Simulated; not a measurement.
**CH$_{2}$KN (SMILES C=[N][K]): density, localisation and related maps**

```json
{"atom": "C", "x (Å)": "-1.4544", "y (Å)": "-0.0215", "z (Å)": "-1.0774"}
{"atom": "K", "x (Å)": "1.9413", "y (Å)": "0.9287", "z (Å)": "-1.8995"}
{"atom": "N", "x (Å)": "-0.2838", "y (Å)": "0.3060", "z (Å)": "-1.3608"}
{"atom": "H", "x (Å)": "-1.8795", "y (Å)": "-0.0634", "z (Å)": "-0.0293"}
{"atom": "H", "x (Å)": "-2.2441", "y (Å)": "-0.3193", "z (Å)": "-1.8314"}
```

Geometry: PBE0-D3(BJ)/def2-SVP.

These are results of isolated molecule in a Gaussian basis; Kohn-Sham density functional theory, functional PBE0, not measurements.

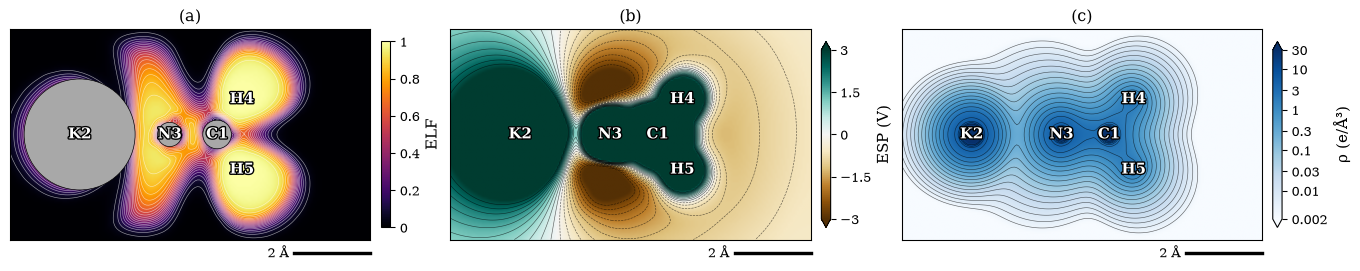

Figure 1. (a) ELF; (b) molecular electrostatic potential; (c) electron density on the molecular plane. Grey discs cover the atomic cores in the ELF map.

Question: What do the fields say about this system?

Answer:
- The section cuts through C, K, N and H sites.
- C–N (1.25 Å): the density is about 3 e/Å³ at the midpoint; the ELF peaks at about 0.90 between the atoms (a short, multiple covalent bond).
- K–N (2.37 Å): ρ at the midpoint is about 0.28 e/Å³; the ELF peaks at about 0.90 in the valence shell of N, 0.6 Å from its nucleus, and drops to about 0.10 between the two atoms: a largely ionic contact.
- C–H (1.13 Å): ρ at the midpoint is about 1.8 e/Å³; the ELF climbs to about 1 towards the hydrogen, as it does in any bond to H (an ordinary covalent bond to hydrogen).
- In this plane, outside the dense part of the molecule, the potential is most negative (−3.9 V) near N3.

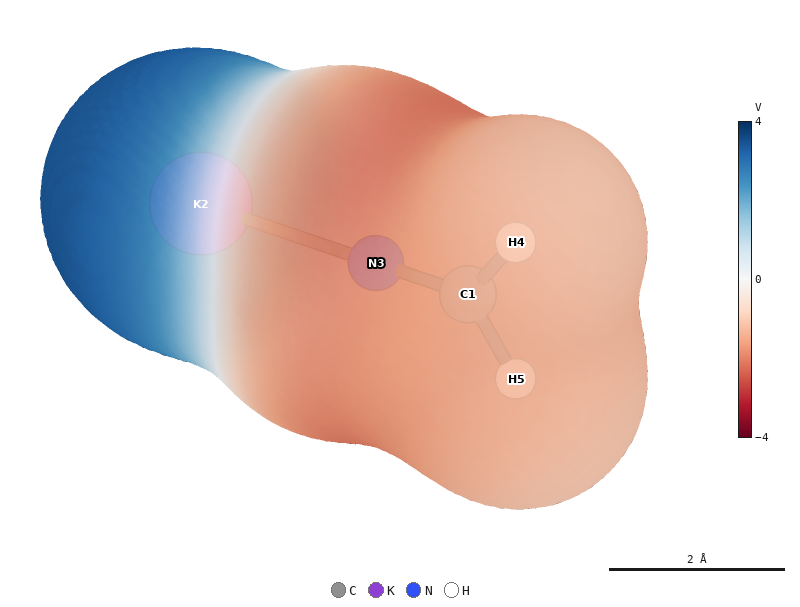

Figure 2. The molecular electrostatic potential painted on the density surface at 0.001 e/bohr³, seen at a tilt; red is negative and blue positive.

Question: Which sites attract a positive test charge, and which a negative one?

Answer: A positive charge is drawn to the negative regions and a negative charge to the positive ones. The most negative region (about −2.1 V) lies over C1 and N3, the most positive (about +3.5 V) over K2.

Question: How polar is the molecule by this calculation?

Answer: Its dipole moment is 8.81 D.

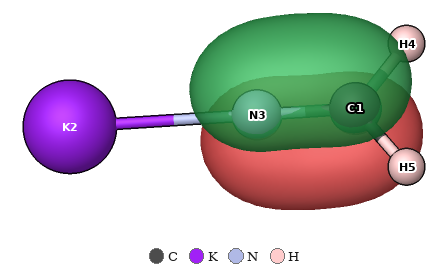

Figure 3. The HOMO−1 at ±0.15 Å⁻³ᐟ² (green and red are the two phases), seen at a tilt.

Question: What is the character of this orbital?

Answer: It lies mainly on N3 (about 50 %) and C1 (about 40 %); it changes sign across the molecular plane (π type); π-bonding across C1–N3. Its energy is −6.68 eV.

The run behind this (5 atoms in its input) took 7.2 s of wall time on one thread of Intel Xeon at 2.5 GHz (Skylake/Cascade Lake). Launch command: `dft run input.yaml --threads 1 --pin off --max-ram 2610MiB --events-out events.jsonl --progress --plain --runs-dir runs`. The host was shared, so the time is rough. The program was a development build.
